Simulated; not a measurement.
# A defect in a wire: Pt wire along [110], 2 atoms a period, Au in place of one Pt, part 2 of 4

Wanted: the relaxed defect and the transmission past it, beside the channels of the perfect wire.

DFT PBE, plane waves, PAW; relaxation of a wire's period (the session's first sound run).

So far. Step 2 (Relaxation of atoms and period): The cell's length comes to 2.481 Å with no moment.

### Step 3. The perfect wire

This step: DFT PBE, plane waves, PAW; channels and complex bands of a perfect wire.

At the relaxed period the Bloch states of the perfect wire are found at each energy: those that move forward count the open channels, and those that decay describe how a disturbance dies away inside the wire itself. An energy step of 0.035 eV is under the 0.039 eV that the program asks for its thermal average at 300 K.

Input file input.yaml:

```yaml
crystal:
  lattice:
    - [8.785, 0.0, 0.0]
    - [0.0, 8.204, 0.0]
    - [0.0, 0.0, 2.4805453072]
  atoms:
    - { symbol: Pt, position: [0.391533474, 0.418348974, 0.0] }
    - { symbol: Pt, position: [0.608466526, 0.581603117, 0.5] }
kpoints:
  mp_grid: { grid: [1, 1, 33] }
scf:
  occupations: { method: fermi_dirac, width: 0.05 }
hamiltonian:
  xc: pbe
output:
  transmission:
    e_range: [-1.26, 1.26]
    de: 0.035
    kmesh: [1, 1]
    reduced_basis: true
    leads: [[0, 0]]
basis:
  ecutwfc: "350 eV"
```

Launch:

```sh
> dft run input.yaml --threads 4 --pin off --max-ram 16384MiB --backend cpu --events-out ev --progress --plain --runs-dir out
```

Numbers of over 12 decimals in the logs are rounded to 6 here.

The log of the run:

```text
Warning: basis.ecutwfc = 350 eV is below the records' recommended 420 eV, and the density's cutoff is lower with it unless basis.ecutrho_ratio is high enough to keep the records' density cutoff: compare with a run at a higher cutoff
[...]
Crystal: 2 atoms, lattice volume = 178.778 Å³
Basis set: ecut = 350 eV, 2677 PW (Γ)
Bands: 22, of which v1, the nominal top of the filled ones, is band 18 counted from 1 (17 counted from 0)
Symmetry: 4 space group operations
[...]
k-points: 17 of 33
[...]
SCF iter   1: F=—  HF=-25042.237641 eV  |F-HF|=—  |Δ(HF+E_count)|=         —  Δρ=1.30e-2  dr2=1.57e-1  ethr=1.77e-3  ⟨swp⟩=5.9  Hψ=1686  notcnv=0
[...]
SCF iter   8: F=-25042.200249 eV  HF=-25042.200249 eV  |F-HF|=1.17e-8  |Δ(HF+E_count)|=   1.20e-7  Δρ=4.58e-6  dr2=3.66e-8  ethr=2.78e-10  ⟨swp⟩=3.6  Hψ=983  notcnv=0
SCF 1 converged in 8 iterations: F = -25042.200249 eV  dr2 = 3.66e-8
[...]
transmission: 3 of 18 steps passed
transmission: 6 of 18 steps passed
[...]
transmission: 18 of 18 steps passed
SCF converged after 8 iterations
Free energy (F): -25042.200249 eV
[...]
Internal energy: -25042.158153 eV  (E = F + TS)
E sigma→0 (E₀):  -25042.179201 eV
Entropy (-TS):   -0.042095 eV (-21.048 meV/atom)
Fermi energy:    -0.957179 eV
[...]
--- Band table (eV; the first three rows and the last of 17) ---
  k-point 0: bands = [... 14 lower, -1.8596, -1.7394, -1.0954, -0.6497, -0.3294, 0.0715, 1.8049, 1.9131]
  k-point 1: bands = [... 14 lower, -1.9345, -1.7460, -1.0006, -0.6911, -0.4148, -0.0367, 1.8865, 2.0221]
  k-point 2: bands = [... 14 lower, -1.9580, -1.7702, -0.8048, -0.7977, -0.6387, -0.3013, 2.1005, 2.2913]
  k-point 16: bands = [... 14 lower, -1.5469, -1.4747, -0.9216, -0.8940, 3.3708, 3.8907, 6.8983, 7.2109]
--- Transmission ---
  basis      : 535 plane waves across, 3 finite elements along
  points     : 1, standing for a mesh of 1 x 1
  filling    : by the input's occupations and mesh, since the crystals that have channels conduct as metals do. If one of these is a semiconductor, that mesh has misplaced its level
  energies   : 73 from -1.260000 to 1.260000 eV about the Fermi level, 0.035000 eV apart; the leads are filled to 0.000000 eV, and channels, transmission and decay are at 0.000000 eV
  crystal 0  : Pt2, at the sites [0, 0], period 2.4805 Å: whole cells are its period
    offset         : up to 0.0000 Å between an atom of the period and one for which it stands
    filled         : 3.4 meV under the level at which it is neutral
    channels       : 7.000000e0 a spin
    conductance    : 7.3472e14 S/m² at 300 K; may be off by some 0.0 % by where its bands' edges are placed, 0.3 % from the distance to neutral
```

Wall time 22 s (4 threads of Arm Neoverse V1, shared host); peak memory 0.55 GiB.

Reading the cycles: dr2 is the Hartree energy of the density residual (eV), the measure of convergence; HF is the Harris–Foulkes estimate of the energy, which meets the free energy F at convergence.

Numbers from this step:

| Item | Value |
| --- | --- |
| energy at zero smearing | -25042.1792 eV |
| channels at the energy nearest the Fermi level, one spin | 7 |
| conductance of the lead as this run defines it | 6.834 G₀ |
| band gap | 0 eV |

Open channels of the lead, one spin against energy, zero at the Fermi level:

| energy (eV) | open channels of the lead, one spin |
| --- | --- |
| -1.2600 | 7 |
| -1.0150 | 6 |
| -0.7350 | 8 |
| -0.4900 | 8 |
| -0.2450 | 6 |
| 0.0000 | 7 |
| 0.2450 | 5 |
| 0.4900 | 4 |
| 0.7350 | 3 |
| 1.0150 | 3 |
| 1.2600 | 2 |

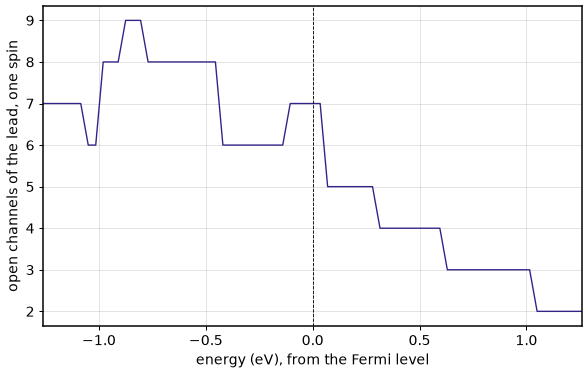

Open channels of the lead, one spin against energy.

The slowest values at each energy, most degenerate partners merged, listed up to 1.5 1/Å. Im kz of the slowest decaying states against energy, zero at the Fermi level:

| energy (eV) | decay 1 (Å⁻¹) | decay 2 (Å⁻¹) | decay 3 (Å⁻¹) | decay 4 (Å⁻¹) |
| --- | --- | --- | --- | --- |
| -1.190 | 0.182 | 0.324 | 0.787 | 1.10 |
| -1.015 | 0.0405 | 0.116 | 0.690 | 1.08 |
| -0.805 | 0.0675 | 0.493 | 1.05 | 1.24 |
| -0.595 | 0.0979 | 0.313 | 1.02 | 1.21 |
| -0.385 | 0.0940 | 0.150 | 0.227 | 0.990 |
| -0.210 | 0.0592 | 0.327 | 0.395 | 0.966 |
| 0.000 | 0.442 | 0.537 | 0.937 | 1.15 |
| 0.210 | 0.149 | 0.523 | 0.627 | 0.911 |
| 0.385 | 0.102 | 0.218 | 0.576 | 0.683 |
| 0.595 | 0.188 | 0.275 | 0.628 | 0.737 |
| 0.805 | 0.104 | 0.238 | 0.321 | 0.672 |
| 1.015 | 0.145 | 0.275 | 0.360 | 0.709 |
| 1.190 | 0.0865 | 0.166 | 0.299 | 0.388 |

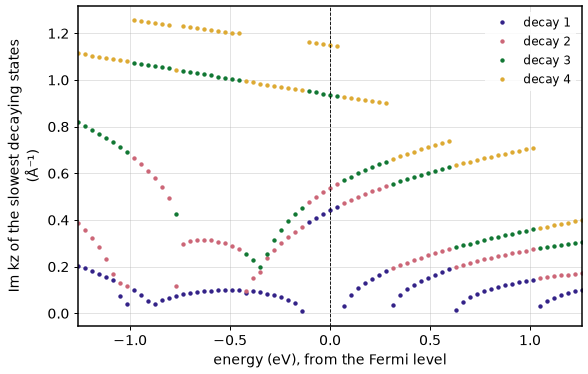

Im kz of the slowest decaying states against energy.

By hand: the program gives 7.3472 × 10^14 S/m² over the cell's cross-section of 72.07 Å² = 7.207 × 10^-19 m², so one cell conducts 5.295 × 10^-4 S. Divided by G0 = 2e²/h = 7.748 × 10^-5 S this is 6.83 G0, a resistance of 1.89 kΩ.

At the computed energy nearest the Fermi level there are 7 channels a spin, and the thermal average gives 6.83 G₀.

### Step 4. Relaxing the junction

This step: DFT PBE, plane waves, PAW; relaxation of a junction in a wire, ends held.

System of this step: Pt wire along [110], 2 atoms a period, Au in place of one Pt. The cell holds 18 atoms: 17 Pt and 1 Au. Its edges and angles: a = 8.785 Å, b = 8.204 Å, c = 22.325 Å, α = 90.0°, β = 90.0°, γ = 90.0°. Regions: held atoms, 12 atoms (12 Pt); free atoms, 6 atoms (5 Pt and 1 Au). Vacuum lies along a and b. The structure's axis is c.

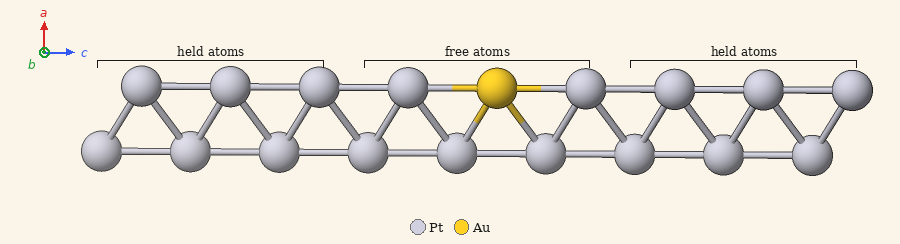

The cell of this step (platinum light grey, gold yellow).

6 atoms at the defect are free to relax, while 12 stay where the perfect wire has them, so that the ends still repeat as a lead. The cutoff is set under the files' recommended one to save time.

Input file input.yaml:

```yaml
crystal:
  lattice:
    - [8.785, 0.0, 0.0]
    - [0.0, 8.204, 0.0]
    - [0.0, 0.0, 22.3249077647]
  atoms:
    - { symbol: Pt, position: [0.391533474, 0.418348974, 0.0] }
    - { symbol: Pt, position: [0.608466526, 0.581603117, 0.055555556] }
    - { symbol: Pt, position: [0.391533474, 0.418348974, 0.111111111] }
    - { symbol: Pt, position: [0.608466526, 0.581603117, 0.166666667] }
    - { symbol: Pt, position: [0.391533474, 0.418348974, 0.222222222] }
    - { symbol: Pt, position: [0.608466526, 0.581603117, 0.277777778] }
    - { symbol: Pt, position: [0.391533474, 0.418348974, 0.333333333] }
    - { symbol: Pt, position: [0.608466526, 0.581603117, 0.388888889] }
    - { symbol: Pt, position: [0.391533474, 0.418348974, 0.444444444] }
    - { symbol: Au, position: [0.608466526, 0.581603117, 0.5], spin: 0.3 }
    - { symbol: Pt, position: [0.391533474, 0.418348974, 0.555555556] }
    - { symbol: Pt, position: [0.608466526, 0.581603117, 0.611111111] }
    - { symbol: Pt, position: [0.391533474, 0.418348974, 0.666666667] }
    - { symbol: Pt, position: [0.608466526, 0.581603117, 0.722222222] }
    - { symbol: Pt, position: [0.391533474, 0.418348974, 0.777777778] }
    - { symbol: Pt, position: [0.608466526, 0.581603117, 0.833333333] }
    - { symbol: Pt, position: [0.391533474, 0.418348974, 0.888888889] }
    - { symbol: Pt, position: [0.608466526, 0.581603117, 0.944444444] }
magnetization:
  spin_polarized: true
kpoints:
  mp_grid: { grid: [1, 1, 2] }
scf:
  occupations: { method: fermi_dirac, width: 0.1 }
hamiltonian:
  xc: pbe
relax:
  constraints: [{ sites: [0, 1, 2, 3, 4, 5, 12, 13, 14, 15, 16, 17] }]
  f_tol: 0.06
  max_steps: 35
basis:
  ecutwfc: "350 eV"
```

The log of the run:

```text
[...]
Warning: crystal.symmetry: narrowed to the stabiliser of the relax constraints — unitary ops 2 → 1; lowered at sites 6, 12 (the operations that carried what is held of a site onto what its image site leaves free; the constrained walk keeps no symmetry that its constraints do not admit)
[...]
Crystal: 18 atoms, lattice volume = 1609.004 Å³
Basis set: ecut = 350 eV, 24019 PW (Γ), exchange–correlation on 108×108×288 points (8 copies of the dense FFT grid, shifted against one another)
Bands: 196, of which v1, the nominal top of the filled ones, is band 163 counted from 1 (162 counted from 0)
Symmetry: 1 space group operations
k-points: 2
[...]
Starting moments: Σ|m| = 0.3 μB on 1 of 18 sites
[...]
SCF iter   1: F=—  HF=-226012.539270 eV  |F-HF|=—  |Δ(HF+E_count)|=         —  Δρ=1.91e-2 (↑1.91e-2 ↓1.85e-2)  dr2=2.00e1  dr2_m=3.78e-2  M=0.082 μB ∫|m|=0.104 μB  β_m=0.30  ethr=3.10e-3  ⟨swp⟩=8.5  Hψ=2926  notcnv=0  defer=8
[...]
SCF iter   7: F=—  HF=-226007.049154 eV  |F-HF|=—  |Δ(HF+E_count)|=   1.69e-3  Δρ=3.44e-4 (↑3.44e-4 ↓2.88e-4)  dr2=1.71e-3  dr2_m=1.13e-3  M=0.027 μB ∫|m|=0.033 μB  β_m=0.30  ethr=2.36e-6  ⟨swp⟩=2.0  Hψ=994  notcnv=0  defer=54
[...]
spin-set hold released at iteration 7 (site moments contracting): the magnetisation degrees of freedom join the quasi-Newton model from the next iteration; the mixer history was flushed
SCF iter   8: F=—  HF=-226007.049466 eV  |F-HF|=—  |Δ(HF+E_count)|=   3.12e-4  Δρ=2.59e-4 (↑2.59e-4 ↓2.10e-4)  dr2=1.13e-3  dr2_m=6.12e-4  M=0.024 μB ∫|m|=0.029 μB  β_m=0.65  ethr=5.26e-7  ⟨swp⟩=1.0  Hψ=730  notcnv=0  defer=54
[...]
SCF iter  12: F=-226007.049918 eV  HF=-226007.049918 eV  |F-HF|=3.57e-7  |Δ(HF+E_count)|=   3.14e-7  Δρ=3.77e-6 (↑3.77e-6 ↓3.49e-6)  dr2=5.50e-7  dr2_m=1.42e-7  M=0.005 μB ∫|m|=0.006 μB  ethr=4.18e-10  ⟨swp⟩=2.0  Hψ=1377  notcnv=0
[...]
SCF 1 converged in 12 iterations: F = -226007.049918 eV  dr2 = 5.50e-7
[...]
relax step   1: F+E_penalty+E_count = -226007.04991772 eV  Δ(F+E_penalty+E_count) = +0.000e0 eV  max|allowed force component| = 1.031e0 eV/Å  Δτ_max = 0.0000 Å  (12 SCF iters, dr2 threshold 9.00e-5 eV, accepted)
[...]
SCF iter   7: F=-226007.157359 eV  HF=-226007.157372 eV  |F-HF|=1.30e-5  |Δ(HF+E_count)|=   9.93e-7  Δρ=9.16e-6 (↑8.65e-6 ↓9.16e-6)  dr2=1.47e-5  dr2_m=1.82e-8  M=0.002 μB ∫|m|=0.002 μB  ethr=1.60e-8  ⟨swp⟩=2.0  Hψ=1909  notcnv=0
[...]
SCF 2 converged in 7 iterations: F = -226007.157359 eV  dr2 = 1.47e-5
relax step   2: F+E_penalty+E_count = -226007.15735878 eV  Δ(F+E_penalty+E_count) = -1.074e-1 eV  max|allowed force component| = 5.740e-1 eV/Å  Δτ_max = 0.1441 Å  (7 SCF iters, dr2 threshold 6.64e-5 eV, accepted)
SCF iter   1: F=—  HF=-226007.188522 eV  |F-HF|=—  |Δ(HF+E_count)|=         —  Δρ=8.45e-4 (↑8.45e-4 ↓8.23e-4)  dr2=5.70e-2  dr2_m=3.10e-4  M=0.003 μB ∫|m|=0.007 μB  β_m=0.30  ethr=2.51e-4  ⟨swp⟩=3.0  Hψ=1406  notcnv=0  defer=52
[...]
SCF iter   6: F=-226007.183402 eV  HF=-226007.183407 eV  |F-HF|=5.14e-6  |Δ(HF+E_count)|=   8.72e-7  Δρ=6.46e-6 (↑6.46e-6 ↓6.26e-6)  dr2=6.18e-6  dr2_m=3.00e-8  M=0.001 μB ∫|m|=0.001 μB  ethr=6.34e-9  ⟨swp⟩=3.8  Hψ=1879  notcnv=0
[...]
SCF 3 converged in 6 iterations: F = -226007.183402 eV  dr2 = 6.18e-6
relax step   3: F+E_penalty+E_count = -226007.18340228 eV  Δ(F+E_penalty+E_count) = -2.604e-2 eV  max|allowed force component| = 1.051e-1 eV/Å  Δτ_max = 0.0490 Å  (6 SCF iters, dr2 threshold 2.06e-5 eV, accepted)
[... from here on, the SCF cycles and remarks between the steps are left out ...]
relax step   4: F+E_penalty+E_count = -226007.18956791 eV  Δ(F+E_penalty+E_count) = -6.166e-3 eV  max|allowed force component| = 7.495e-2 eV/Å  Δτ_max = 0.0803 Å  (10 SCF iters, accepted)
relax step   5: F+E_penalty+E_count = -226007.24907470 eV  Δ(F+E_penalty+E_count) = -5.951e-2 eV  max|allowed force component| = 2.601e-1 eV/Å  Δτ_max = 0.1940 Å  (10 SCF iters, accepted)
relax step   6: F+E_penalty+E_count = -226007.41919693 eV  Δ(F+E_penalty+E_count) = -1.701e-1 eV  max|allowed force component| = 3.501e-1 eV/Å  Δτ_max = 0.1994 Å  (7 SCF iters, dr2 threshold 3.44e-5 eV, accepted)
relax step   7: F+E_penalty+E_count = -226007.53718047 eV  Δ(F+E_penalty+E_count) = -1.180e-1 eV  max|allowed force component| = 3.172e-1 eV/Å  Δτ_max = 0.1948 Å  (7 SCF iters, dr2 threshold 1.00e-4 eV, accepted)
relax step   8: F+E_penalty+E_count = -226007.61677996 eV  Δ(F+E_penalty+E_count) = -7.960e-2 eV  max|allowed force component| = 1.840e-1 eV/Å  Δτ_max = 0.1919 Å  (7 SCF iters, dr2 threshold 8.26e-5 eV, accepted)
relax step   9: F+E_penalty+E_count = -226007.74041090 eV  Δ(F+E_penalty+E_count) = -1.236e-1 eV  max|allowed force component| = 2.829e-1 eV/Å  Δτ_max = 0.1951 Å  (8 SCF iters, dr2 threshold 1.14e-5 eV, accepted)
relax step  10: F+E_penalty+E_count = -226007.86401697 eV  Δ(F+E_penalty+E_count) = -1.236e-1 eV  max|allowed force component| = 3.341e-1 eV/Å  Δτ_max = 0.1949 Å  (7 SCF iters, dr2 threshold 2.70e-5 eV, accepted)
relax step  11: F+E_penalty+E_count = -226007.94865338 eV  Δ(F+E_penalty+E_count) = -8.464e-2 eV  max|allowed force component| = 3.763e-1 eV/Å  Δτ_max = 0.1952 Å  (7 SCF iters, dr2 threshold 1.00e-4 eV, accepted)
relax step  12: F+E_penalty+E_count = -226008.01988293 eV  Δ(F+E_penalty+E_count) = -7.123e-2 eV  max|allowed force component| = 1.399e-1 eV/Å  Δτ_max = 0.1935 Å  (7 SCF iters, dr2 threshold 1.00e-4 eV, accepted)
relax step  13: F+E_penalty+E_count = -226008.04776211 eV  Δ(F+E_penalty+E_count) = -2.788e-2 eV  max|allowed force component| = 1.084e-1 eV/Å  Δτ_max = 0.2000 Å  (11 SCF iters, accepted)
SCF iter   1: F=—  HF=-226008.133572 eV  |F-HF|=—  |Δ(HF+E_count)|=         —  Δρ=2.64e-3 (↑2.64e-3 ↓2.41e-3)  dr2=4.63e-1  dr2_m=3.00e-3  M=-0.001 μB ∫|m|=0.015 μB  β_m=0.30  ethr=1.75e-3  ⟨swp⟩=4.0  Hψ=1612  notcnv=0  defer=48
[...]
SCF iter  11: F=-226008.057389 eV  HF=-226008.057389 eV  |F-HF|=1.66e-8  |Δ(HF+E_count)|=   1.26e-8  Δρ=4.41e-7 (↑4.23e-7 ↓4.41e-7)  dr2=2.70e-8  dr2_m=9.88e-11  M=-0.000 μB ∫|m|=0.000 μB  ethr=3.08e-11  ⟨swp⟩=3.0  Hψ=1818  notcnv=0
[...]
SCF 14 converged in 11 iterations: F = -226008.057389 eV  dr2 = 2.70e-8
relax step  14: F+E_penalty+E_count = -226008.05738903 eV  Δ(F+E_penalty+E_count) = -9.627e-3 eV  max|allowed force component| = 5.958e-2 eV/Å  Δτ_max = 0.1532 Å  (11 SCF iters, accepted)
SCF converged after 11 iterations
Magnetization: -0.0001 μB (162.4999 up, 162.5001 down)
Absolute magnetization: 0.0001 μB (∫|ρ↑−ρ↓|, with the PAW one-centre terms)
[...]
Per-site moments (μB) at R_I (Å): [(2.0248511600690177e-6, 1.023225), (1.8315902329597018e-6, 1.023225), (9.502408873593149e-7, 1.023225), (-2.2440746987954577e-6, 1.023225), (-3.3701772151568374e-6, 1.023225), (-1.3167334970304666e-5, 1.023225), (-1.3820314309699708e-5, 1.048549), (-1.7897542735224738e-5, 1.054673), (-1.1874020520890219e-5, 1.049692), (-1.3889279109545445e-6, 1.088187), (-8.591688654399921e-6, 1.051472), (-8.582613822783236e-6, 1.036790), (-7.048268916908015e-6, 1.023225), (-4.83169997018204e-6, 1.023225), (-3.2960394654909447e-6, 1.023225), (-3.9232462654721696e-7, 1.023225), (3.942974587059294e-7, 1.023225), (2.259082588331108e-6, 1.023225)]
Free energy (F): -226008.057389 eV
[...]
Internal energy: -226006.914186 eV  (E = F + TS)
E sigma→0 (E₀):  -226007.485788 eV
Entropy (-TS):   -1.143203 eV (-63.511 meV/atom)
Fermi energy:    -0.834820 eV
[...]
--- Forces (eV/Å), atoms counted from 1 ---
  atom   1  Pt     0.05876665    -0.07490451    -0.08714660
  atom   2  Pt    -0.11781965     0.10825490     0.15526310
  atom   3  Pt     0.14091308    -0.00273421     0.11116025
  atom   4  Pt    -0.04015309    -0.36018322     0.13141613
  atom   5  Pt     0.05952163     0.24228879     0.52418494
  atom   6  Pt    -0.14200349     0.05159011     0.44828737
  atom   7  Pt    -0.02539174    -0.03924624     0.03998644
  atom   8  Pt    -0.00295282     0.01758938    -0.04347465
  atom   9  Pt    -0.02330728     0.01423728    -0.04982070
  atom  10  Au    -0.02075360    -0.01910748     0.00331629
  atom  11  Pt     0.04922034     0.02019494     0.04134679
  atom  12  Pt    -0.05958071    -0.02510378     0.02537016
  atom  13  Pt     0.04829672     0.09077968    -0.88472106
  atom  14  Pt    -0.13739052     0.17927613    -0.16908824
  atom  15  Pt     0.31697574    -0.01356110     0.08113741
  atom  16  Pt    -0.00918061    -0.25955863    -0.24263294
  atom  17  Pt    -0.08207201     0.10146258    -0.07723459
  atom  18  Pt    -0.01304652    -0.03131530    -0.00733620
  max |Σ_I F_I| component: 4.21e-5 eV/Å
--- Relaxed structure (14 steps of the walk, 14 accepted, 0 SCFs on fresh bases) ---
  F+E_penalty+E_count = -226008.05738903 eV   max|allowed force component| = 5.958e-2 eV/Å
  atoms:
    - { symbol: Pt, position: [0.391533, 0.418348974, 0.0] }
    - { symbol: Pt, position: [0.608467, 0.581603117, 0.055556] }
    - { symbol: Pt, position: [0.391533, 0.418348974, 0.111111] }
    - { symbol: Pt, position: [0.608467, 0.581603117, 0.166666667] }
    - { symbol: Pt, position: [0.391533, 0.418348974, 0.222222] }
    - { symbol: Pt, position: [0.608467, 0.581603117, 0.277778] }
    - { symbol: Pt, position: [0.449729, 0.355818, 0.331364] }
    - { symbol: Pt, position: [0.669060, 0.509502, 0.386615] }
    - { symbol: Pt, position: [0.421066, 0.426321, 0.441791] }
    - { symbol: Au, position: [0.657522, 0.553838, 0.504525] }
    - { symbol: Pt, position: [0.436327, 0.357694, 0.552987] }
    - { symbol: Pt, position: [0.655149, 0.471631, 0.618760] }
    - { symbol: Pt, position: [0.391533, 0.418348974, 0.666667] }
    - { symbol: Pt, position: [0.608467, 0.581603117, 0.722222] }
    - { symbol: Pt, position: [0.391533, 0.418348974, 0.777778] }
    - { symbol: Pt, position: [0.608467, 0.581603117, 0.833333] }
    - { symbol: Pt, position: [0.391533, 0.418348974, 0.888888889] }
    - { symbol: Pt, position: [0.608467, 0.581603117, 0.944444444] }
```

The job ended after 4.4 min (4 threads; peak memory 3.4 GiB).

[end of part 2 of 4]

[Logs are printed without paths, hosts, clocks, repeated set-up lines and the standing remarks that a program may print on its own settings, such as how far it seeks lower states.]

[Hosts, paths, dates, database ids (printed as entryN), source tags and the programs' standing remarks are cut or masked in the printed files.]
